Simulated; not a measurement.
# honeycomb AlN monolayer: electron bands in an electric field

Honeycomb AlN monolayer, with a = 3.121 Å in the plane. Calculated with the PBE functional (a plane-wave cutoff of 420 eV and 18 × 18 × 1 k-points). The field stands at right angles to the layer. Each panel has its zero at its own valence-band top.

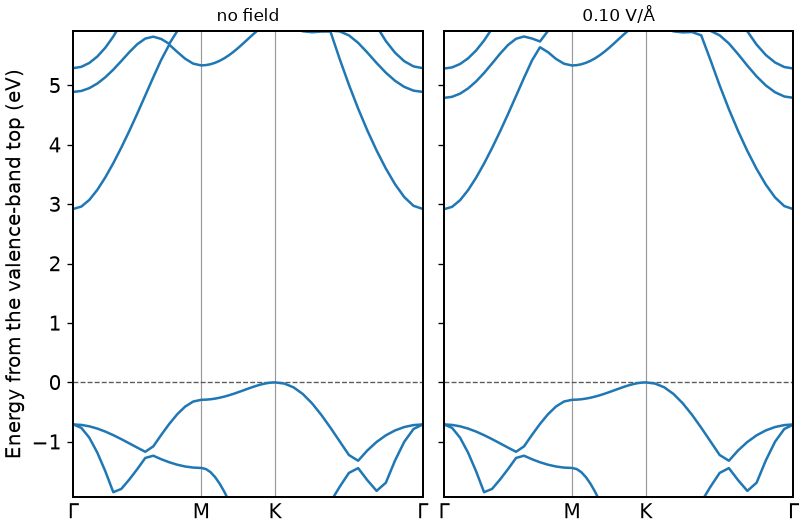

| field | gap on the path (eV) | smallest vertical gap (eV) | valence top | conduction bottom |
| --- | --- | --- | --- | --- |
| no field | 2.92 | 3.63 | K | Γ |
| 0.10 V/Å | 2.92 | 3.62 | K | Γ |

The gap on this path changes by less than 0.01 eV. PBE as a rule gives too small a gap, so the measured one is probably larger.

Wall times of the underlying runs (PBE-D3(BJ), AlN, 2 atoms, k-mesh 18×18×1, cutoff 420 eV), all on 2 threads of Arm Neoverse N1, shared host:

| run | wall time |
| --- | --- |
| SCF, bands and DOS | 8.2 s |
| SCF and bands | 8.2 s |
